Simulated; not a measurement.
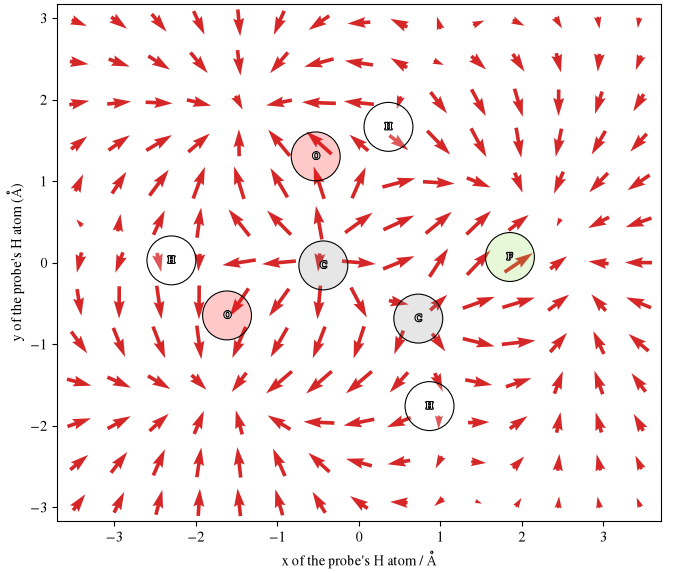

C₂H₃FO₂ (SMILES OC(O)=CF) with the probe H2O. The probe is moved over a plane parallel to the molecule's main plane, 1.72 Å above it. First axis: x of the probe's H atom. Second axis: y of the probe's H atom. Nothing is relaxed (molecule and probe rigid, the probe upright with H nearest the plane). The grid has 15 × 13 points. Points are written as (first, second). Method: RKS r2SCAN0-D4/def2-SVP.

The picture shows arrows along the force (downhill), their lengths compressed, labelled circles for the molecule's atoms, projected on the plane.

Question: The arrows alone are given. Where are the wells?

Answer: The arrows converge at about (−1.68 Å, −1.61 Å); about (2.46 Å, 0.37 Å) (3.4 kJ/mol up); about (−1.40 Å, 1.86 Å) (3.8 kJ/mol up) (read from the interpolated surface).

The energy map of the same scan:

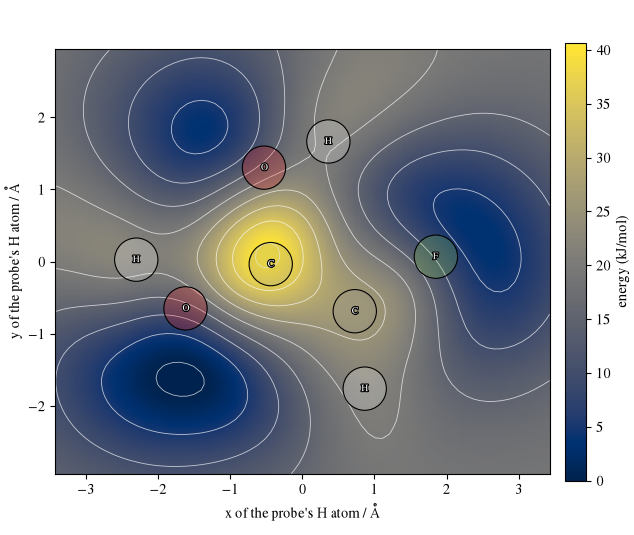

Energies are in kJ/mol, from the lowest grid point; between grid points the surface is interpolated.

Cost: the run behind this (11 atoms in its input) took 45 min of wall time on one thread of Arm Neoverse N1. The command was `dft run input.yaml --threads 1 --pin off --max-ram 2560MiB --backend cpu --events-out ev --progress --plain --runs-dir out`. The host was shared, so the time is rough. The program was a development build.
